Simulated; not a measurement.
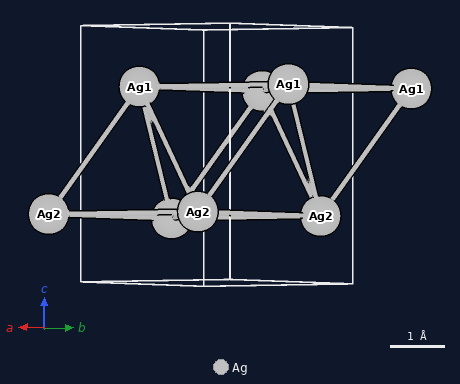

Starting structure of solid Ag (built on the hcp type). Style: ball-and-stick. Shown: the cell of the calculation, repeated 2 × 2 × 1 with one cell outlined, from a free direction.

Theory: DFT r2SCAN, scalar-relativistic, plane waves, PAW.

Input file:
```yaml
crystal:
  lattice:
    - [2.9527910817, 0.0, 0.0]
    - [-1.4763955409, 2.5571920889, 0.0]
    - [0.0, 0.0, 4.7593183201]
  atoms:
    - { symbol: Ag, position: [0.3333333333, 0.6666666667, 0.75] }
    - { symbol: Ag, position: [0.6666666667, 0.3333333333, 0.25] }
basis:
  ecutwfc: 600
  ecutrho_ratio: 5
kpoints:
  mp_grid: { grid: [16, 16, 10] }
hamiltonian:
  xc: r2scan
scf:
  occupations: { method: gaussian, width: 0.05 }
output:
  forces: true
  stress: true
  eigenvalues: true
relax:
  f_tol: 0.02
  max_steps: 40
  cell: { stress_tol: 0.2, fix: [volume] }
```

Predict the outcome.

The atoms keep their places relative to the cell (all moves are under 0.005 Å). The drawn cell changes at constant volume: a = b 2.953 → 2.943 Å (−0.3 %), c 4.759 → 4.790 Å (+0.6 %). Some distances before and after: Ag1–Ag1 2.953 → 2.943 Å, Ag1–Ag2 2.927 → 2.937 Å. The space group stays P6_3/mmc (No. 194). The energy falls by 0.4 meV per atom in 1 accepted move (2 points after the start). All forces vanish by symmetry, so only the cell relaxes. The pressure goes from −3.27 to −3.28 GPa. The SCF was repeated once at an unchanged geometry on a basis and grid sized afresh for the cell, which shifted the energy by less than 0.05 meV per atom at most. The run took of the order of 60 core-seconds on a shared host.

Step by step:

```
step  E − E(0), meV/atom  pressure, GPa                      note
   0                0.00          -3.27                          
   1               -0.39          -3.28                          
   2               -0.39          -3.28  same geometry, new basis
```

Final geometry:

```
CELL_PARAMETERS angstrom
2.94341 0.00000 0.00000
-1.47170 2.54907 0.00000
0.00000 0.00000 4.78971
ATOMIC_POSITIONS crystal
Ag 0.33333 0.66667 0.75000
Ag 0.66667 0.33333 0.25000
```
